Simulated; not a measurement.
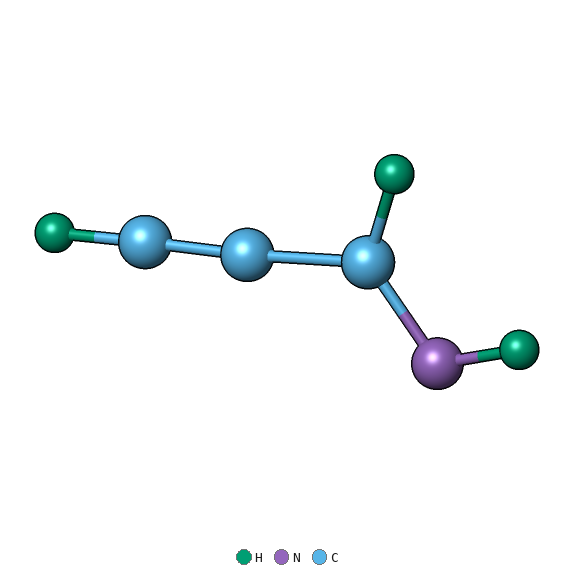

(Drawn from a calculation with the program.)

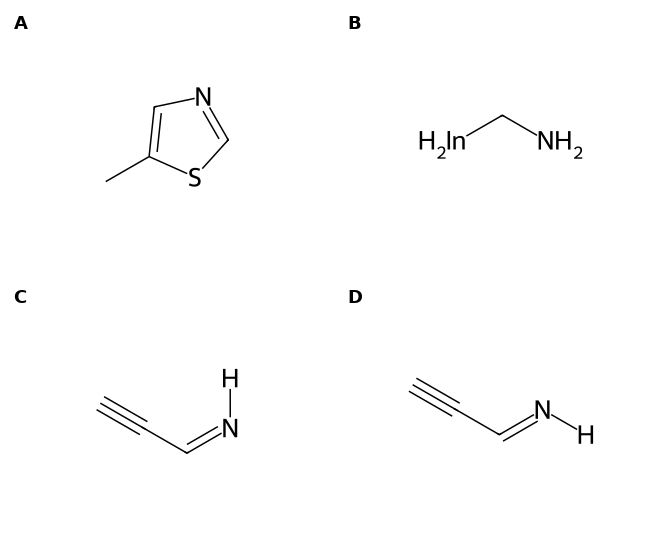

The first picture shows one of the molecules drawn in the second. Which?

Answer. D, `[H]/N=C/C#C`.

Run times: 4 timed runs behind this (inputs of 7 to 11 atoms) took 12 to 44 s of wall time each, on 2 to 4 threads of AMD EPYC 7R13 or Arm Neoverse V1. The hosts were shared with other jobs. The program was a development build.
